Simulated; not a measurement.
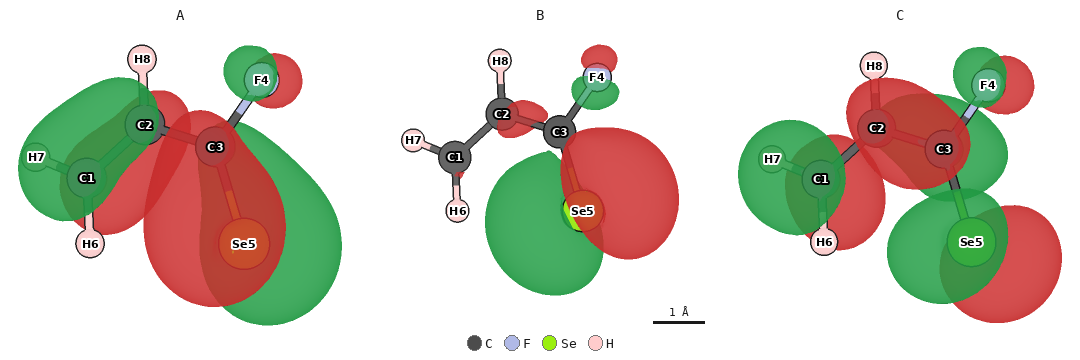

C3H3FSe (SMILES C=CC(F)=[Se]). Three frontier orbitals at ±0.1 Å⁻³ᐟ² (green and red are the two phases), in no order.

Geometry: r2SCAN-D4/def2-SVP.

Method: isolated molecule in a Gaussian basis; Kohn-Sham density functional theory, functional PBE0.

```yaml
atoms:
  - { symbol: C, position_ang: [0.5431, -1.4061, 0.6484] }
  - { symbol: C, position_ang: [0.1087, -0.3587, 1.3725] }
  - { symbol: C, position_ang: [0.1991, 1.0340, 0.9562] }
  - { symbol: F, position_ang: [-0.3194, 1.8340, 1.8955] }
  - { symbol: Se, position_ang: [0.8633, 1.7259, -0.5299] }
  - { symbol: H, position_ang: [1.0058, -1.2516, -0.3320] }
  - { symbol: H, position_ang: [0.4418, -2.4267, 1.0259] }
  - { symbol: H, position_ang: [-0.3549, -0.5108, 2.3546] }
```

**Order the three orbitals by energy and name them.**

A is the HOMO−1 (−7.45 eV). It lies mainly on Se5 (about 55 %), C1 (about 15 %), C3 (about 15 %) and C2 (about 10 %); it changes sign across the molecular plane (π type); π-bonding across C1–C2; π-antibonding (a node) across C2–C3. B is the HOMO (−6.76 eV). It lies mainly on Se5 (about 85 %); it is symmetric in the molecular plane (an in-plane orbital: σ, lone-pair or in-plane π type); largely a lone pair of Se5. C is the LUMO (−3.06 eV). Its weight (Hirshfeld) is mainly on Se5 (about 30 %), C3 (about 25 %), C1 (about 20 %), C2 (about 10 %) and F4 (about 5 %); it changes sign across the molecular plane (π type); π-bonding across C2–C3; π-antibonding (a node) across C1–C2 and C3–Se5.

**What is the HOMO–LUMO gap?**

3.70 eV between the orbital energies.

Timing: the run behind this (8 atoms in its input) needed 21 s of wall time on 2 threads of Intel Xeon at 2.5 GHz (Skylake/Cascade Lake). The command was `dft run input.yaml --threads 2 --pin off --max-ram 4350MiB --events-out events.jsonl --progress --plain --runs-dir runs`. The host was shared, and the program was a development build.
